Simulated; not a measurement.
# 1T-CaCl₂ 5 layers: how its atoms lie

1T-CaCl₂ 5 layers; a = 4.077 Å in the plane. The picture shows the structure after relaxing cell and atoms with PBE with D3(BJ) dispersion.

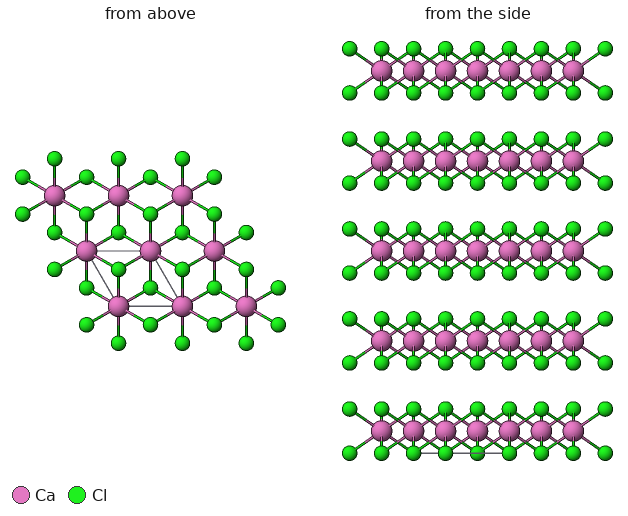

Five layers lie on one another. The gap between them, from the highest nuclei of one to the lowest of the next, measures 2.93 or 2.94 Å, and no bonds cross it. The closest atoms on its two sides are 3.76 Å apart. Around each Ca lie six Cl, at the corners of a distorted octahedron, 2.74–2.75 Å away. Seen from above, the upper and lower neighbours of Ca show at different places, turned by about 60°, which tells the octahedron from a prism.

Cost of the run (cell relaxation, PBE-D3(BJ), CaCl2, 15 atoms, k-mesh 12×12×1, cutoff 420 eV): 13 min of wall time on 4 threads of Arm Neoverse N1, shared host.
